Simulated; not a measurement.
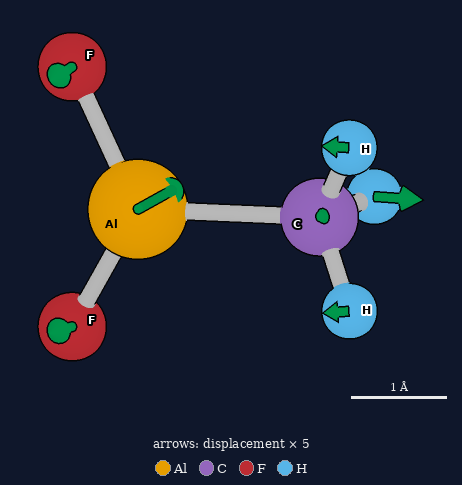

A relaxation of CH3AlF2. The starting structure is drawn; green arrows show the displacements, 5 times their true length. The two geometries are superimposed by the best rigid fit.

The picture is a ball-and-stick view, seen at a tilt.



All numbers below come from RKS PBE0-D4/def2-TZVP. Set-up: force threshold 0.005 eV/Å; at most 200 steps.

Q: Atoms of which element are displaced furthest, and by how much?

A: Aluminium: up to 0.24 Å, against 0.12 Å for fluorine.

Q: What happened in the run?

A: The largest move after the best rigid fit is that of the Al atom, 0.24 Å. By element the largest moves are Al 0.24 Å, F 0.12 Å, H 0.11 Å, C 0.03 Å. Some distances before and after: Al–F 1.673 → 1.644 Å, Al–C 1.946 → 1.926 Å. Bond angles that change, for instance: C–Al–F 118.2° → 121.9°, F–Al–F 114.1° → 116.1°. After 7 geometry steps the energy has fallen by 5.87 kcal/mol. Largest force component: 1.8 eV/Å at the start, 0.00049 eV/Å at the end.

Cost: the PBE0-D4/def2-TZVP relaxation behind this (7 atoms in its input) needed 3.6 s of wall time on 8 threads of Intel Xeon 6975P-C. The command was `dft run in.yaml --threads 8 --pin off --events-out ev --progress --plain --max-ram 19148MiB`. The host was shared, and the program was a development build.
